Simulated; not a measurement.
# Ag3Sb: a trial structure relaxed

Aim: relax Ag3Sb from this start, Li3N type (P6/mmm, No. 191), and see where it ends.

Program: an electronic-structure code. Level of theory: DFT PBE, scalar-relativistic, plane waves, PAW. These are calculated values, not measurements.

1 further run of the same task is left out (it didn't finish).

### 1 Starting point

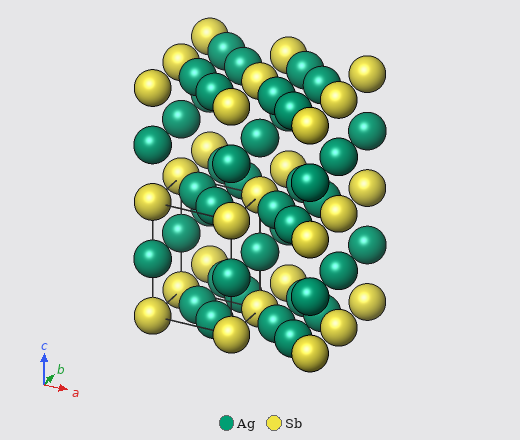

The starting structure, seen slightly off an axis (silver teal, antimony yellow). 2×2×2 cells are drawn. Atoms on the faces are drawn again on the opposite ones.

Coordinates:

```cif
data_structure
_symmetry_space_group_name_H-M 'P6/mmm'
_symmetry_Int_Tables_number 191
_cell_length_a 4.5173
_cell_length_b 4.5173
_cell_length_c 4.7676
_cell_angle_alpha 90.000
_cell_angle_beta 90.000
_cell_angle_gamma 120.000
_cell_volume 84.25
loop_
_atom_site_label
_atom_site_type_symbol
_atom_site_symmetry_multiplicity
_atom_site_Wyckoff_symbol
_atom_site_fract_x
_atom_site_fract_y
_atom_site_fract_z
_atom_site_occupancy
Ag1 Ag 1 b 0.00000 0.00000 0.50000 1
Ag2 Ag 2 c 0.33333 0.66667 0.00000 1
Sb1 Sb 1 a 0.00000 0.00000 0.00000 1
```

### 2 Probe: one point at the start

Contents of input.yaml:

```yaml
crystal:
  lattice:
    - [4.5173159365, 0.0, 0.0]
    - [-2.2586579683, 3.912110358, 0.0]
    - [0.0, 0.0, 4.7675582043]
  atoms:
    - { symbol: Ag, position: [0.0, 0.0, 0.5] }
    - { symbol: Ag, position: [0.3333333333, 0.6666666667, 0.0] }
    - { symbol: Ag, position: [0.6666666667, 0.3333333333, 0.0] }
    - { symbol: Sb, position: [0.0, 0.0, 0.0] }
basis:
  ecutwfc: 420
kpoints:
  mp_grid: { grid: [6, 6, 4] }
hamiltonian:
  xc: pbe
scf:
  occupations: { method: gaussian, width: 0.1 }
  lower_state_search: "off"
output:
  forces: true
  stress: true
  eigenvalues: true
```

The run is started by

```
$ dft run input.yaml --threads 1 --pin off --max-ram 2560MiB --backend cpu --events-out ev --progress --plain --runs-dir out
```

Log, shortened:

```text
Warning: RAYON_NUM_THREADS=1 ignored (pool sized by the plan → 1); use --threads N
[...]
Pseudopotentials: kind: paw
Pseudopotential: Ag, paw, valence charge 19, recommended cutoff 420 eV (normal), Ag.paw
Pseudopotential: Sb, paw, valence charge 15, recommended cutoff 420 eV (normal), Sb.paw
Functional definition: PBE
[...]
Crystal: 4 atoms, lattice volume = 84.253 Å³
Basis set: ecut = 420 eV, 1629 PW (Γ), exchange–correlation on 64×64×64 points (8 copies of the dense FFT grid, shifted against one another)
Bands: 44, of which v1, the nominal top of the filled ones, is band 36 counted from 1 (35 counted from 0)
Symmetry: 24 space group operations
Space group: P6/mmm (ITA 191), of the structure as read, at distance tolerance 4.4e-5 Å
k-points: 21 of 144
[...]
SCF iter   1: F=—  HF=-29253.229945 eV  |F-HF|=—  |Δ(HF+E_count)|=         —  Δρ=3.15e-3  dr2=1.28e-2  ethr=1.77e-3  ⟨swp⟩=7.0  Hψ=3804  notcnv=0  defer=5
[...]
SCF iter   6: F=-29253.227399 eV  HF=-29253.227398 eV  |F-HF|=1.11e-7  |Δ(HF+E_count)|=   4.08e-7  Δρ=7.99e-6  dr2=7.10e-8  ethr=1.39e-10  ⟨swp⟩=8.8  Hψ=3821  notcnv=0
[...]
SCF converged after 6 iterations
Free energy (F): -29253.227399 eV
[...]
E sigma→0 (E₀):  -29253.226383 eV
Entropy (-TS):   -0.002032 eV (-0.508 meV/atom)
Fermi energy:    14.588337 eV
[...]
--- Forces (eV/Å), atoms counted from 1 ---
  atom   1  Ag    -0.00000000     0.00000000     0.00000000
  atom   2  Ag     0.00000000    -0.00000000    -0.00000000
  atom   3  Ag     0.00000000     0.00000000     0.00000000
  atom   4  Sb     0.00000000     0.00000000     0.00000000
[...]
--- Stress (GPa, compression-positive) ---
       29.437942      -0.000000       0.000000
       -0.000000      29.437942       0.000000
        0.000000       0.000000      28.698249
  P = ⅓ Tr σ = 29.1914 GPa (291.914 kbar)
--- Band table (eV; the first three rows and the last of 21) ---
[...]
```

Run time: 1.2 s. Hardware: 1 thread of AMD EPYC 9B45 (Zen 5), shared host; peak memory 0.42 GiB.

From the probe: pressure 29.2 GPa, largest force 0.00 eV/Å, gap on this mesh none (metal). Stress or forces are large, so a loose relaxation on a coarse mesh comes first.

### 3 Rough relaxation on the coarse mesh

Edit input.yaml of step 2 so:

```diff
@@ -23 +23,6 @@
   eigenvalues: true
+relax:
+  adjacent_minimum: "off"
+  f_tol: 0.04
+  max_steps: 70
+  cell: { stress_tol: 0.4 }
```

The run is started by

```
$ dft run input.yaml --threads 1 --pin off --max-ram 2560MiB --backend cpu --events-out ev --progress --plain --runs-dir out
```

Log:

```text
Warning: RAYON_NUM_THREADS=1 ignored (pool sized by the plan → 1); use --threads N
Engine: dft, x86_64-unknown-linux-gnu
[... 4 set-up lines as earlier in the session ...]
  parameter kappa = 0.804
  parameter beta = 0.06672455060314922
  exchange = pbe_x(kappa = kappa, mu = beta*pi^2/3)
  correlation = pbe_c(beta = beta)
Crystal: 4 atoms, lattice volume = 84.253 Å³
Basis set: ecut = 420 eV, 1629 PW (Γ), exchange–correlation on 64×64×64 points (8 copies of the dense FFT grid, shifted against one another)
Bands: 44, of which v1, the nominal top of the filled ones, is band 36 counted from 1 (35 counted from 0)
[... 2 set-up lines as earlier in the session ...]
k-points: 21 of 144
Non-local potential: Ag, projectors of the file, l = 0: 3, l = 1: 2, l = 2: 2, l = 3: 1
Non-local potential: Sb, projectors of the file, l = 0: 2, l = 1: 2, l = 2: 2, l = 3: 2
PAW form: soft (Blöchl's): semilocal exchange-correlation on the pseudo side does not see the compensation charge
PAW one-centre angular grid: Ag, 590 points (default); XC on 64 Gauss nodes
PAW one-centre angular grid: Sb, 590 points (default); XC on 64 Gauss nodes
Initial density: superposition of atomic densities (neutral atoms: chi_scale 0, normalization atom), corrected by the library's trained network
Initial wavefunctions: pseudopotential atomic-orbital guess
Functional: x = pbe(κ = 0.804, μ = 0.2195149727645171), c = pbe(β = 0.06672455060314922)
SCF iter   1: F=—  HF=-29253.229948 eV  |F-HF|=—  |Δ(HF+E_count)|=         —  Δρ=3.15e-3  dr2=1.28e-2  ethr=1.77e-3  ⟨swp⟩=7.0  Hψ=3795  notcnv=0  defer=5
preconditioner: auto → Resta (q_TF=auto, 2.658 Å⁻¹)  ε∞=4.1  [insulator: Δε(μ)=0.288 eV  Ē_g=15.801 eV  σ=0.100 eV  W_gap=0.94  n_scr=22 (ndim 8)  ℏωp=28.0 eV  f_vac=0.128  D(μ)=0.42/eV (n_scr^D=0)  ε∞_Penn≈4.1]
SCF iter   2: F=—  HF=-29253.227882 eV  |F-HF|=—  |Δ(HF+E_count)|=   2.07e-3  Δρ=1.30e-3  dr2=1.58e-3  ethr=1.77e-5  ⟨swp⟩=2.0  Hψ=1503  notcnv=0  defer=6
SCF iter   3: F=—  HF=-29253.227510 eV  |F-HF|=—  |Δ(HF+E_count)|=   3.71e-4  Δρ=4.67e-4  dr2=3.23e-4  ethr=2.20e-6  ⟨swp⟩=2.5  Hψ=1425  notcnv=0  defer=6
SCF iter   4: F=—  HF=-29253.227452 eV  |F-HF|=—  |Δ(HF+E_count)|=   5.89e-5  Δρ=7.92e-5  dr2=3.55e-6  ethr=4.48e-7  ⟨swp⟩=2.0  Hψ=1256  notcnv=0  defer=6
SCF iter   5: F=—  HF=-29253.227398 eV  |F-HF|=—  |Δ(HF+E_count)|=   5.35e-5  Δρ=2.17e-5  dr2=3.56e-7  ethr=4.93e-9  ⟨swp⟩=2.0  Hψ=1516  notcnv=0  defer=6
SCF iter   6: F=-29253.227399 eV  HF=-29253.227398 eV  |F-HF|=1.11e-7  |Δ(HF+E_count)|=   4.06e-7  Δρ=7.99e-6  dr2=7.10e-8  ethr=1.39e-10  ⟨swp⟩=9.6  Hψ=4054  notcnv=0
SCF 1 converged in 6 iterations: F = -29253.227399 eV  dr2 = 7.10e-8
relax step   1: F+E_penalty+E_count = -29253.22739854 eV  Δ(F+E_penalty+E_count) = +0.000e0 eV  max|allowed force component| = 5.551e-17 eV/Å  Δτ_max = 0.0000 Å  P = +29.191 GPa  Ω = 84.253 Å³  (6 SCF iters, dr2 threshold 1.00e-7 eV, accepted)
Crystal: 4 atoms, lattice volume = 97.034 Å³
Basis set: ecut = 420 eV, 1895 PW (Γ), exchange–correlation on 64×64×64 points (8 copies of the dense FFT grid, shifted against one another)
Initial density: handed on by an earlier stage of this run
Initial wavefunctions: those handed on with the density
iter 1 solved again at ethr=2.39e-4 eV; its pass at ethr=3.10e-3 eV (dr2=1.72e-1 eV) is discarded
SCF iter   1: F=—  HF=-29254.771722 eV  |F-HF|=—  |Δ(HF+E_count)|=         —  Δρ=1.13e-2  dr2=1.73e-1  ethr=2.39e-4  ⟨swp⟩=1.4  Hψ=4753  notcnv=0
preconditioner: auto → LDOS  [metal: Δε(μ)=0.045 eV  Ē_g=9.936 eV  σ=0.100 eV  W_gap=0.24  n_scr=22 (ndim 8)  ℏωp=23.2 eV  f_vac=0.160  D(μ)=1.33/eV (n_scr^D=8)  β→1.0]
SCF iter   2: F=—  HF=-29254.777256 eV  |F-HF|=—  |Δ(HF+E_count)|=   5.53e-3  Δρ=1.58e-2  dr2=2.05e-1  ethr=2.39e-4  ⟨swp⟩=2.1  Hψ=1803  notcnv=0
SCF iter   3: F=—  HF=-29254.722517 eV  |F-HF|=—  |Δ(HF+E_count)|=   5.47e-2  Δρ=1.64e-3  dr2=1.54e-3  ethr=2.39e-4  ⟨swp⟩=2.0  Hψ=1565  notcnv=0  defer=61
SCF iter   4: F=—  HF=-29254.722703 eV  |F-HF|=—  |Δ(HF+E_count)|=   1.86e-4  Δρ=3.56e-4  dr2=9.15e-5  ethr=2.14e-6  ⟨swp⟩=2.0  Hψ=1618  notcnv=0  defer=61
SCF iter   5: F=—  HF=-29254.722663 eV  |F-HF|=—  |Δ(HF+E_count)|=   4.08e-5  Δρ=1.83e-4  dr2=3.06e-5  ethr=1.27e-7  ⟨swp⟩=2.0  Hψ=1576  notcnv=0  defer=61
SCF iter   6: F=—  HF=-29254.722661 eV  |F-HF|=—  |Δ(HF+E_count)|=   1.15e-6  Δρ=3.94e-5  dr2=3.11e-6  ethr=4.25e-8  ⟨swp⟩=2.0  Hψ=1291  notcnv=0  defer=61
SCF iter   7: F=—  HF=-29254.722662 eV  |F-HF|=—  |Δ(HF+E_count)|=   4.61e-7  Δρ=1.56e-5  dr2=4.34e-7  ethr=5.56e-10  ⟨swp⟩=9.5  Hψ=4086  notcnv=0
SCF iter   8: F=-29254.722662 eV  HF=-29254.722662 eV  |F-HF|=5.92e-9  |Δ(HF+E_count)|=   2.15e-7  Δρ=3.23e-6  dr2=1.03e-8  ethr=5.56e-10  ⟨swp⟩=5.2  Hψ=3281  notcnv=0
SCF 2 converged in 8 iterations: F = -29254.722662 eV  dr2 = 1.03e-8
relax step   2: F+E_penalty+E_count = -29254.72266216 eV  Δ(F+E_penalty+E_count) = -1.495e0 eV  max|allowed force component| = 1.064e-16 eV/Å  Δτ_max = 0.0000 Å  P = +10.982 GPa  Ω = 97.034 Å³  energy of the carried Pulay correction = -5.983e-3 eV  (8 SCF iters, dr2 threshold 4.00e-7 eV, accepted)
Crystal: 4 atoms, lattice volume = 106.820 Å³
Basis set: ecut = 420 eV, 2123 PW (Γ), exchange–correlation on 64×64×64 points (8 copies of the dense FFT grid, shifted against one another)
iter 1 solved again at ethr=9.84e-5 eV; its pass at ethr=3.10e-3 eV (dr2=7.08e-2 eV) is discarded
SCF iter   1: F=—  HF=-29255.169445 eV  |F-HF|=—  |Δ(HF+E_count)|=         —  Δρ=7.05e-3  dr2=7.23e-2  ethr=9.84e-5  ⟨swp⟩=1.4  Hψ=4183  notcnv=0
preconditioner: auto → Resta (q_TF=auto, 2.555 Å⁻¹)  ε∞=6.7  [insulator: Δε(μ)=0.376 eV  Ē_g=9.291 eV  σ=0.100 eV  W_gap=0.93  n_scr=22 (ndim 8)  ℏωp=22.1 eV  f_vac=0.187  D(μ)=0.40/eV (n_scr^D=0)  ε∞_Penn≈6.7]
SCF iter   2: F=—  HF=-29255.150575 eV  |F-HF|=—  |Δ(HF+E_count)|=   1.89e-2  Δρ=2.54e-3  dr2=6.21e-3  ethr=9.84e-5  ⟨swp⟩=2.0  Hψ=1264  notcnv=0
SCF iter   3: F=—  HF=-29255.149019 eV  |F-HF|=—  |Δ(HF+E_count)|=   1.56e-3  Δρ=1.22e-3  dr2=1.41e-3  ethr=8.62e-6  ⟨swp⟩=1.2  Hψ=952  notcnv=0
SCF iter   4: F=—  HF=-29255.148750 eV  |F-HF|=—  |Δ(HF+E_count)|=   2.69e-4  Δρ=2.18e-4  dr2=5.18e-5  ethr=1.96e-6  ⟨swp⟩=2.0  Hψ=1271  notcnv=0
SCF iter   5: F=—  HF=-29255.148854 eV  |F-HF|=—  |Δ(HF+E_count)|=   1.05e-4  Δρ=6.64e-5  dr2=7.27e-6  ethr=7.19e-8  ⟨swp⟩=2.0  Hψ=1310  notcnv=0
SCF iter   6: F=—  HF=-29255.148857 eV  |F-HF|=—  |Δ(HF+E_count)|=   2.70e-6  Δρ=3.94e-5  dr2=1.85e-6  ethr=1.01e-8  ⟨swp⟩=2.0  Hψ=1308  notcnv=0
SCF iter   7: F=-29255.148858 eV  HF=-29255.148857 eV  |F-HF|=2.31e-7  |Δ(HF+E_count)|=   2.56e-7  Δρ=1.28e-5  dr2=2.94e-7  ethr=5.56e-10  ⟨swp⟩=3.7  Hψ=3619  notcnv=0
SCF 3 converged in 7 iterations: F = -29255.148858 eV  dr2 = 2.94e-7
relax step   3: F+E_penalty+E_count = -29255.14885765 eV  Δ(F+E_penalty+E_count) = -4.262e-1 eV  max|allowed force component| = 1.823e-16 eV/Å  Δτ_max = 0.0000 Å  P = +3.493 GPa  Ω = 106.820 Å³  energy of the carried Pulay correction = -9.995e-3 eV  (7 SCF iters, dr2 threshold 4.00e-7 eV, accepted)
[... 11 lines left out ...]
relax step   4: F+E_penalty+E_count = -29255.21303516 eV  Δ(F+E_penalty+E_count) = -6.418e-2 eV  max|allowed force component| = 1.046e-16 eV/Å  Δτ_max = 0.0000 Å  P = -0.676 GPa  Ω = 114.884 Å³  energy of the carried Pulay correction = -1.300e-2 eV  (6 SCF iters, dr2 threshold 4.00e-7 eV, accepted)
[... 10 lines left out ...]
relax step   5: F+E_penalty+E_count = -29255.21699955 eV  Δ(F+E_penalty+E_count) = -3.964e-3 eV  max|allowed force component| = 7.401e-17 eV/Å  Δτ_max = 0.0000 Å  P = -0.074 GPa  Ω = 113.561 Å³  energy of the carried Pulay correction = -1.251e-2 eV  (5 SCF iters, dr2 threshold 4.00e-7 eV, accepted)
[... 12 lines left out ...]
relax step   6: F+E_penalty+E_count = -29255.24234213 eV  Δ(F+E_penalty+E_count) = -2.534e-2 eV  max|allowed force component| = 9.252e-17 eV/Å  Δτ_max = 0.0000 Å  P = +0.443 GPa  Ω = 113.561 Å³  stress off target by 7.27e-1 GPa  SCF on the basis re-selected at this cell (its energy is not comparable with the rows above)  (7 SCF iters)
[... 10 lines left out ...]
relax step   7: F+E_penalty+E_count = -29255.24432078 eV  Δ(F+E_penalty+E_count) = -1.979e-3 eV  max|allowed force component| = 5.089e-17 eV/Å  Δτ_max = 0.0000 Å  P = +0.108 GPa  Ω = 114.585 Å³  energy of the carried Pulay correction = -3.077e-4 eV  (5 SCF iters, dr2 threshold 4.00e-7 eV, accepted)
iter 1 solved again at ethr=2.12e-7 eV; its pass at ethr=3.10e-3 eV (dr2=1.53e-4 eV) is discarded
SCF iter   1: F=—  HF=-29255.244660 eV  |F-HF|=—  |Δ(HF+E_count)|=         —  Δρ=1.99e-5  dr2=1.11e-7  ethr=2.12e-7  ⟨swp⟩=3.1  Hψ=5776  notcnv=0
eigensolver tolerance schedule: the retry pair's looser diagonalisation over-reported the residual by 1373.91 of it (diagonalisation noise at 0.10 of the residual, at the tolerance the schedule requests for it); recorded, not acted on — ethr = c·dr2/N_el stays at c = 1.0e-1
preconditioner: auto → none  [metal: Δε(μ)=0.046 eV  Ē_g=8.795 eV  σ=0.100 eV  W_gap=0.25  n_scr=22 (ndim 8)  ℏωp=21.4 eV  f_vac=0.208  D(μ)=0.69/eV (n_scr^D=0)]
SCF iter   2: F=—  HF=-29255.244612 eV  |F-HF|=—  |Δ(HF+E_count)|=   4.74e-5  Δρ=9.37e-6  dr2=4.65e-8  ethr=1.54e-10  ⟨swp⟩=2.9  Hψ=1831  notcnv=0
SCF iter   3: F=—  HF=-29255.244613 eV  |F-HF|=—  |Δ(HF+E_count)|=   2.80e-7  Δρ=5.11e-6  dr2=9.35e-9  ethr=6.46e-11  ⟨swp⟩=2.0  Hψ=1295  notcnv=0
SCF iter   4: F=-29255.244613 eV  HF=-29255.244613 eV  |F-HF|=2.15e-9  |Δ(HF+E_count)|=   1.08e-7  Δρ=6.94e-7  dr2=3.27e-10  ethr=3.56e-12  ⟨swp⟩=3.9  Hψ=4109  notcnv=0
SCF 8 converged in 4 iterations: F = -29255.244613 eV  dr2 = 3.27e-10
relax step   8: F+E_penalty+E_count = -29255.24461283 eV  Δ(F+E_penalty+E_count) = -2.921e-4 eV  max|allowed force component| = 6.014e-17 eV/Å  Δτ_max = 0.0000 Å  P = +0.106 GPa  Ω = 114.585 Å³  stress off target by 1.97e-1 GPa  SCF on the basis re-selected at this cell (its energy is not comparable with the rows above)  (4 SCF iters)
basis re-selected at this cell: Δ(F+E_penalty+E_count) = -2.921e-4 eV, ΔP = -0.002 GPa vs the last step (what re-selecting the basis moved, of the pressure what is left beyond the Pulay correction that the steps carried, after the strain that the cell walked since its last selection, with what the two solves' SCF thresholds leave and, on support functions, any second-order correction that the steps lacked; it is no measure of the basis error at this ecutwfc). This SCF's stress stands 1.97e-1 GPa from its target on what of the cell is left free (relax.cell.stress_tol is 4.00e-1 GPa) and its largest allowed force component is 6.01e-17 eV/Å (relax.f_tol is 4.00e-2 eV/Å): within both
SCF converged after 4 iterations
Free energy (F): -29255.244613 eV
Harris-Foulkes:  -29255.244613 eV  (|F-HF|=2.15e-9)
Internal energy: -29255.241150 eV  (E = F + TS)
E sigma→0 (E₀):  -29255.242881 eV
Entropy (-TS):   -0.003463 eV (-0.866 meV/atom)
Fermi energy:    9.737282 eV
--- Per-component energies (eV) ---
  E_band       = -1337.315333
  E_kinetic    = 1789.712733
  E_local      = -11963.655060  (includes V_loc(G=0)·N_el)
  E_nonlocal   = 606.617550
  E_hartree    = 5382.585435
  E_xc         = -690.242677
  E_vxc        = -797.006330  (∫ρ·V_xc dr)
  E_paw        = -16286.775172  (= ΣΔE_a)
  E_vpaw       = -1738.156603  (= ΣTr[D̂ρ^β])
  E_aug_tail   = 0.000935  (compensation charges beyond the density's cutoff)
  E_ewald      = -8093.484894
  E_smearing   = -0.003463  (= −TS)
  E_closure    = -0.000000  (closes the sum)
  Σ components = -29255.244613   (vs F -29255.244613, Δ=0.00e0)
--- Forces (eV/Å), atoms counted from 1 ---
  atom   1  Ag     0.00000000     0.00000000     0.00000000
  atom   2  Ag     0.00000000     0.00000000     0.00000000
  atom   3  Ag    -0.00000000    -0.00000000    -0.00000000
  atom   4  Sb     0.00000000    -0.00000000     0.00000000
  max |Σ_I F_I| component: 5.55e-17 eV/Å
--- Stress (GPa, compression-positive) ---
        0.060066       0.000000      -0.000000
        0.000000       0.060066       0.000000
       -0.000000       0.000000       0.196820
  P = ⅓ Tr σ = 0.1057 GPa (1.057 kbar)
--- Band table (eV; the first three rows and the last of 21) ---
  k-point 0: bands = ["-82.7028", "-82.6934", "-82.5527", "-46.2537", "-46.2537", "-46.1909", "-46.1909", "-46.1656", "-46.1293", "-46.1176", "-45.9969", "-45.9969", "-19.6419", "-19.6419", "-19.6376", "-19.6032", "-19.6032", "-1.2706", "3.8174", "3.8174", "4.5641", "4.5651", "4.5651", "4.6689", "4.6689", "4.8461", "4.8461", "4.9090", "5.2130", "5.2130", "5.4181", "5.4600", "5.4600", "6.8266", "9.0936", "9.8789", "9.8916", "9.8916", "12.3554", "12.3554", "13.7115", "14.2117", "16.2178", "16.2178"]
  k-point 1: bands = ["-82.7028", "-82.6934", "-82.5527", "-46.2537", "-46.2537", "-46.1909", "-46.1909", "-46.1659", "-46.1293", "-46.1176", "-45.9969", "-45.9969", "-19.6418", "-19.6418", "-19.6336", "-19.6029", "-19.6029", "-1.1147", "3.7278", "3.7278", "4.1791", "4.5660", "4.5660", "4.6255", "4.6255", "4.8598", "4.9682", "4.9682", "5.2605", "5.2605", "5.4041", "5.4041", "5.4316", "6.0862", "9.0978", "10.1458", "10.1458", "11.7861", "12.4051", "12.4051", "13.9067", "13.9407", "14.9401", "14.9401"]
  k-point 2: bands = ["-82.7028", "-82.6934", "-82.5527", "-46.2537", "-46.2537", "-46.1909", "-46.1909", "-46.1661", "-46.1293", "-46.1176", "-45.9969", "-45.9969", "-19.6418", "-19.6418", "-19.6296", "-19.6027", "-19.6027", "-0.9339", "3.6193", "3.6505", "3.6505", "4.5701", "4.5701", "4.5846", "4.5846", "4.8914", "5.1168", "5.1168", "5.3024", "5.3024", "5.3096", "5.3096", "5.4453", "5.8627", "8.9194", "10.4584", "10.4584", "12.4578", "12.4578", "13.4991", "14.0836", "14.0836", "14.1972", "15.2428"]
  k-point 20: bands = ["-82.6981", "-82.6981", "-82.5527", "-46.2601", "-46.2223", "-46.2223", "-46.1846", "-46.1661", "-46.1235", "-46.1235", "-45.9969", "-45.9969", "-19.6433", "-19.6433", "-19.6284", "-19.6027", "-19.6027", "-0.3508", "3.4231", "3.9384", "3.9384", "4.3447", "4.4716", "4.4716", "4.6131", "4.8983", "4.8983", "5.1304", "5.1304", "5.2347", "5.2347", "5.4961", "5.7637", "6.5031", "6.5031", "7.3743", "10.6043", "10.6043", "14.2203", "14.2203", "14.2507", "15.9837", "16.6918", "17.6018"]
--- Relaxed structure (6 steps of the walk, 6 accepted, 2 SCFs on fresh bases) ---
  F+E_penalty+E_count = -29255.24461283 eV   max|allowed force component| = 6.014e-17 eV/Å   (the final SCF, on the basis selected at the relaxed cell)
  cell:  # Å, volume = 114.5850 Å³
    - [4.976748135710357, 3.180344025789476e-11, -3.969066950877668e-34]
    - [-2.4883740678827215, 4.309990313746113, -3.493683813478609e-34]
    - [-1.0472345730687574e-33, -5.54161628248884e-34, 5.342024266156153]
  atoms:
    - { symbol: Ag, position: [-2.7400982341089954e-34, 1.3333111261137237e-35, 0.5] }
    - { symbol: Ag, position: [0.3333333333333334, 0.6666666666666669, 6.547742074221892e-34] }
    - { symbol: Ag, position: [0.6666666666666669, 0.33333333333333337, -6.379160037808091e-34] }
    - { symbol: Sb, position: [3.365334222601689e-34, 5.1281197125610725e-36, 8.586900918737368e-36] }
```

It took 12 s on 1 thread of AMD EPYC 9B45 (Zen 5), shared host; peak memory 0.47 GiB.

The steps of the relaxation:

| step | energy from step 1 (eV/cell) | largest force component (eV/Å) | pressure (GPa) | volume (Å³) |
| --- | --- | --- | --- | --- |
| 1 | 0.0000 | 0.0000 | 29.19 | 84.25 |
| 2 | -1.4953 | 0.0000 | 10.98 | 97.03 |
| 3 | -1.9215 | 0.0000 | 3.49 | 106.82 |
| 4 | -1.9856 | 0.0000 | -0.68 | 114.88 |
| 5 | -1.9896 | 0.0000 | -0.07 | 113.56 |
| 6 | -2.0149 | 0.0000 | 0.44 | 113.56 |
| 7 | -2.0169 | 0.0000 | 0.11 | 114.58 |
| 8 | -2.0172 | 0.0000 | 0.11 | 114.58 |

Step 1 is the start. Steps 6, 8 each repeat the geometry before them on a plane-wave basis chosen anew, so the energy can jump there without any move.

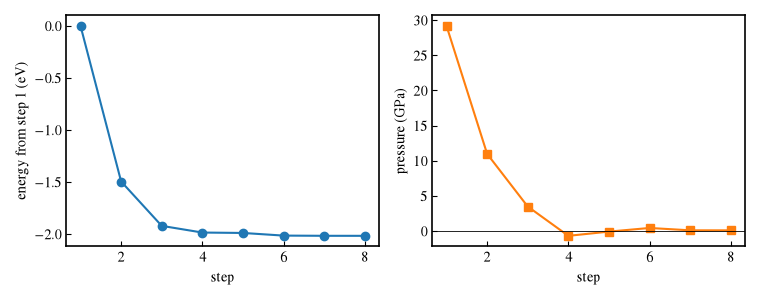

Energy and pressure along the relaxation.

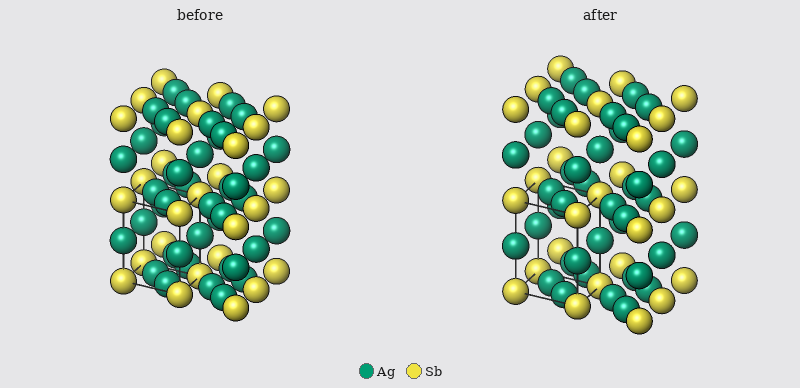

Before and after, at one scale.

|  | before | after | change |
| --- | --- | --- | --- |
| a (Å) | 4.517 | 4.977 | +10.2 % |
| b (Å) | 4.517 | 4.977 | +10.2 % |
| c (Å) | 4.768 | 5.342 | +12.0 % |
| volume (Å³/atom) | 21.06 | 28.65 | +36.0 % |
| shortest distance (Å) | 2.384 | 2.671 | +12.0 % |
| space group (0.01 Å) | P6/mmm | P6/mmm | same |

Forces and stress were held to the start's 24 operations: a distortion of lower symmetry was not tested.

[end of part 1 of 2]
